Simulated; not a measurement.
## Electronic structure of GeKNO in real space

Input

```
crystal:
  periodic: [false, false, false]
  atoms:
    - {symbol: Ge, position_ang: [-1.602835, -2.000566, 0.175116]}
    - {symbol: K, position_ang: [-0.023028, -2.048705, 3.875406]}
    - {symbol: N, position_ang: [-0.784163, -1.889711, 1.619313]}
    - {symbol: O, position_ang: [-2.405956, -2.104537, -1.258281]}
basis:
  gaussian:
    orbitals: def2-TZVPD
hamiltonian:
  xc: {name: PBE0}
output: {forces: true, orbitals: {seedname: orbitals}}
```

Command:

```sh
dft run input.yaml --threads 1 --pin off --max-ram 2610MiB --events-out events.jsonl --progress --plain --runs-dir runs
```

Geometry: r2SCAN-D4/def2-SVP.

Method: isolated molecule in a Gaussian basis; Kohn-Sham density functional theory, functional PBE0.

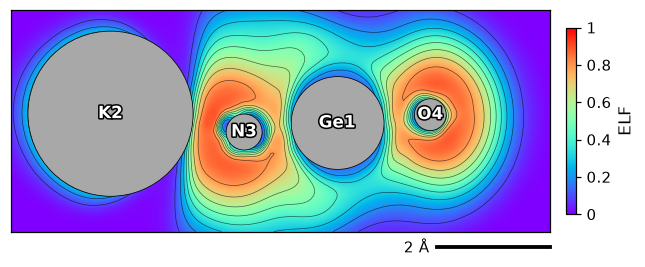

Figure 1. Electron localisation function on the molecular plane. Grey discs cover the atomic cores.

### Read the bonding off the picture.

The plane passes through Ge, K, N and O nuclei.
Ge–O (1.65 Å): the ELF peaks at about 0.75 in the valence shell of O, 0.6 Å from its nucleus, and is about 0.35 at the midpoint.
Ge–N (1.66 Å): the ELF peaks at about 0.70 in the valence shell of N, 0.6 Å from its nucleus, and is about 0.35 at the midpoint.
K–N (2.39 Å): the ELF peaks at about 0.90 in the valence shell of N, 0.7 Å from its nucleus, and drops to about 0.10 between the two atoms; an ionic contact with no shared pair.
The ELF also peaks beside O4, away from the bonds: lone-pair regions.

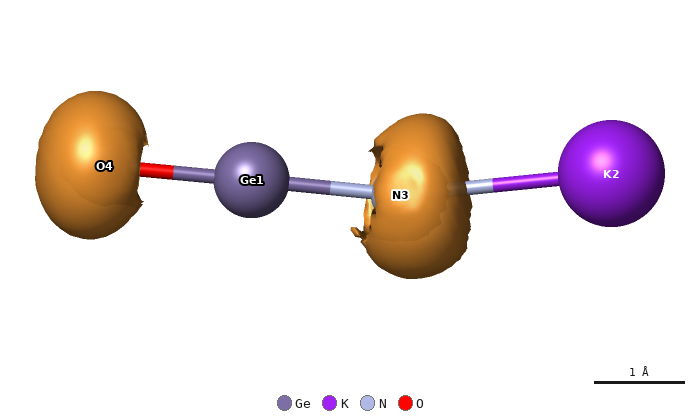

Figure 2. Isosurface of the ELF at 0.8 (orange), seen at a tilt. Only the valence region is drawn (cores and ρ < 0.01 e/Å³ removed).

### Where are the electrons localised?

The ELF exceeds this value in one region wrapped around N (its valence shell) and one region wrapped around O (its valence shell).

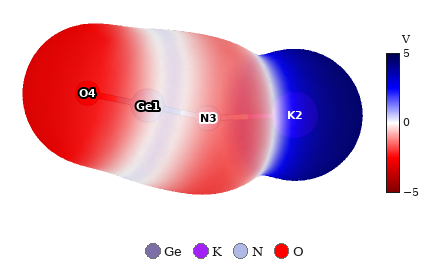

Figure 3. The electrostatic potential painted on the density surface at 0.002 e/bohr³, seen at a tilt; red is negative and blue positive.

### Where is the surface potential most negative and most positive?

The most negative region (about −2.9 V) lies over O4, the most positive (about +4.4 V) over K2. O4 is a likely acceptor of a hydrogen bond.

### What dipole moment does the calculation give?

Its dipole moment is 13.18 D.

Timing: the run behind this (4 atoms in its input) took 10 s on one thread of Arm Neoverse V1. The host was shared with other jobs. The program was a development build.
